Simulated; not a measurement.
# KClO$_{2}$: what the electrons do

Space group Cmcm; not relaxed (largest force 0.7 eV/Å); the calculation finds a residual pressure of about 3 GPa at this fixed cell.

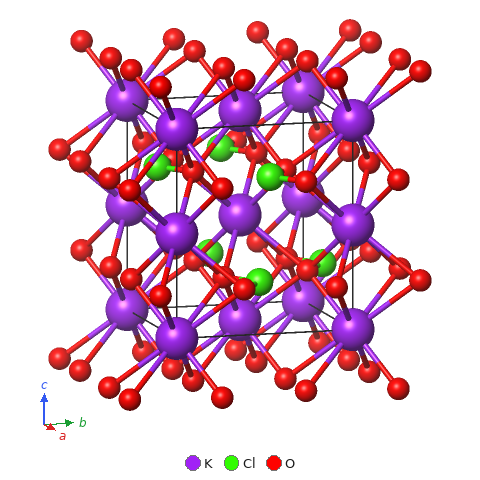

The conventional cell.

```
K Cl O
1.0
     6.14460    0.00000    0.00000
     0.00000    6.37980    0.00000
     0.00000    0.00000    7.37550
K Cl O
4 4 8
Cartesian
  0.0000 0.0000 0.0000
  3.0723 3.1899 0.0000
  0.0000 0.0000 3.6877
  3.0723 3.1899 3.6877
  0.0000 2.9896 1.8439
  3.0723 6.1795 1.8439
  0.0000 3.3902 5.5316
  3.0723 0.2003 5.5316
  1.8047 5.2614 1.8439
  4.8770 2.0715 1.8439
  1.2676 4.3083 5.5316
  4.3399 1.1184 5.5316
  1.8047 1.1184 5.5316
  4.8770 4.3083 5.5316
  1.2676 2.0715 1.8439
  4.3399 5.2614 1.8439
```

These are results of DFT PBE, scalar-relativistic, plane waves, PAW, not measurements.

Core electrons are frozen (PAW), so the maps are meaningful between the atoms, not at the nuclei.

## 1. Bonding charge

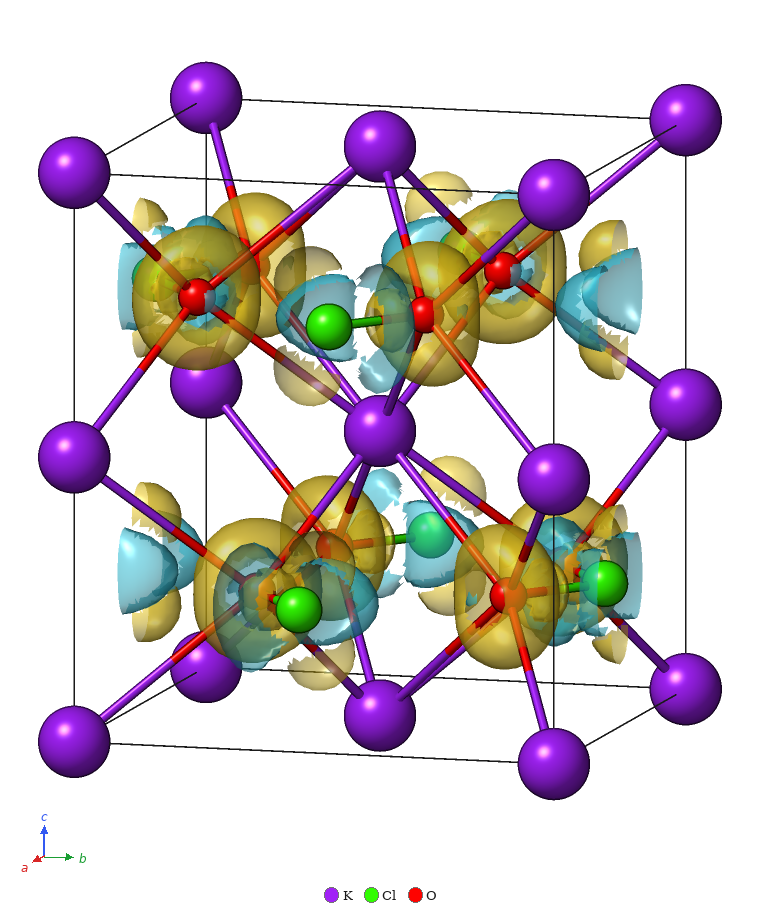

*Deformation density (self-consistent density less superposed neutral spherical atoms): yellow surfaces at +0.08 and cyan ones at −0.08 e/Å³, in the conventional cell seen slightly off an axis (the regions close to the nuclei are left out). Cores are masked to 1.0 Å (K), 0.7 Å (Cl) and 0.6 Å (O).*

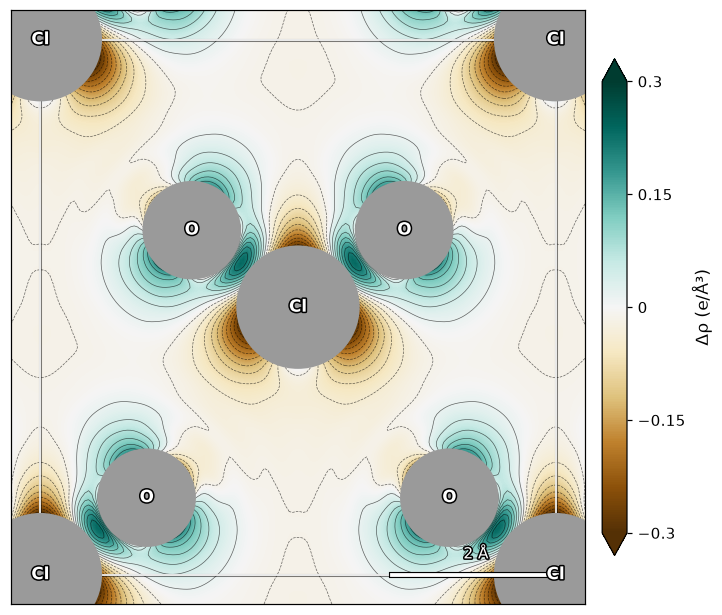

The same field as a map on the (001) plane of the conventional cell, with grey discs over the atomic cores.

> Read the map: where is density gained and where lost?

Cl–O (1.57 Å): Δρ is +0.19 e/Å³ at the midpoint, with a peak of 0.23 e/Å³ 0.7 Å from O: charge gathers in the bond, as in covalent bonding.
K–O (2.81 Å): Δρ is about zero at the midpoint, so little or no bond charge builds up halfway (this contact isn't in the plane drawn).
Cl–K (3.51 Å): Δρ is −0.017 e/Å³ at the midpoint, so little or no bond charge builds up halfway (this contact isn't in the plane drawn).
Over the whole cell, outside the masked cores, the largest gain lies at the edge of the masked core of O, and the largest loss lies at the edge of the masked core of Cl.
In all about 0.27 e an atom is rearranged against the free atoms.
Bader charges: K +0.87, Cl +0.93 and O −0.90 e.

## 2. One group of states

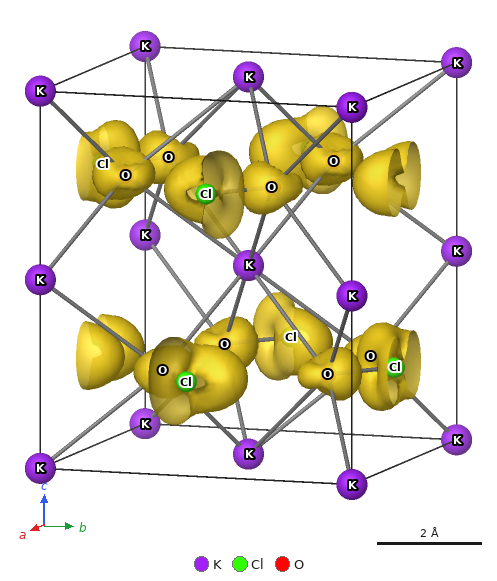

Density of the Kohn–Sham states from +2.3 to +2.9 eV about the valence-band maximum (the bottom of the conduction band), scaled to one electron a cell: yellow surface at 0.03 1/Å³, in the conventional cell seen slightly off an axis.

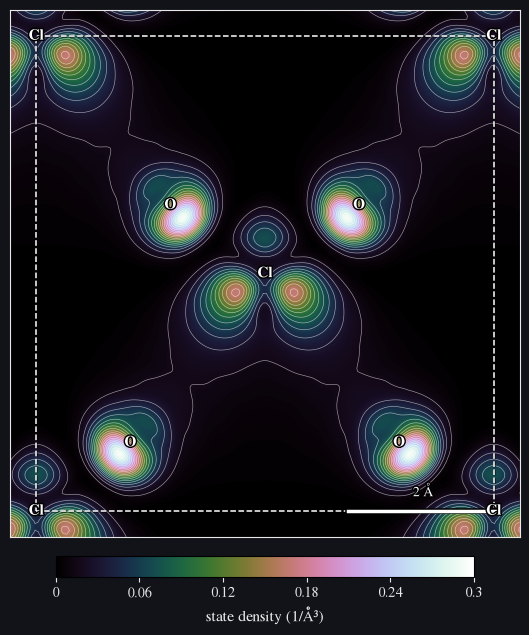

Second picture: a map on the (001) plane of the conventional cell.

> What is the character of these states?

Projected on a minimal set of atomic orbitals (Löwdin), they are Cl 3p (45 %) and O 2p (40 %). In space (atomic cells sized by Bader volumes) the density divides as Cl about 45 %, O about 45 % and K little. It nearly vanishes midway along the shortest K–O contact.

## 3. Another level of theory

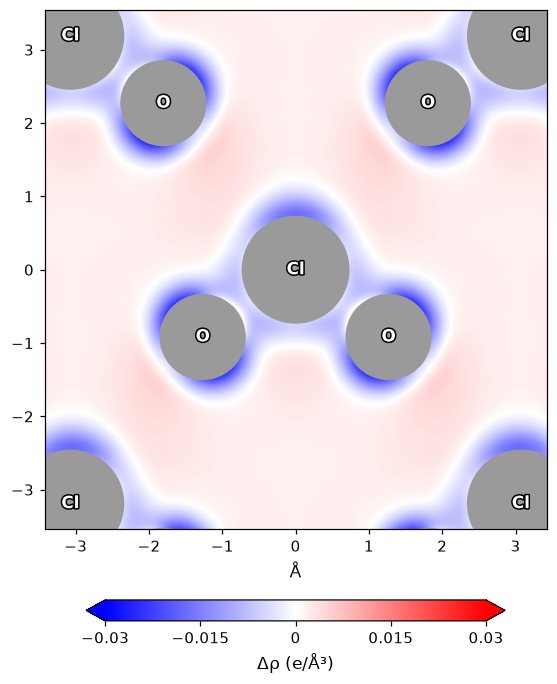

KClO$_{2}$: difference of two self-consistent densities at the same geometry, ρ(LDA) − ρ(PBE), on the (001) plane of the conventional cell. Grey discs cover the cores, where the PAW densities can't be compared. Cores are masked to 1.0 Å (K), 0.7 Å (Cl) and 0.6 Å (O).

Both runs: unnamed code, scalar-relativistic, plane waves and PAW, same cutoff, k-points and PAW files (made with PBE).

> What differs between the two levels of theory?

Against PBE, and outside the masked cores, the largest gain, 0.005 e/Å³, lies 0.9 Å from an oxygen nucleus, and the largest loss lies at the edge of the masked core of Cl.
Bader charges are K +0.87, Cl +0.93 and O −0.90 e with PBE and K +0.85, Cl +0.93 and O −0.89 e with LDA.
At this volume the pressure is 3 GPa with PBE and −2 GPa with LDA.
The gap on the mesh is 2.29 eV with PBE and 2.10 eV with LDA.

## 4. Putting it together

LDA binds more tightly than PBE and wants a smaller cell, which shows in its lower pressure at this volume.

Run times: 55 s (base cell), 13 s (state densities) and 52 s (LDA), on 2 threads of Arm Neoverse N1 (shared host).
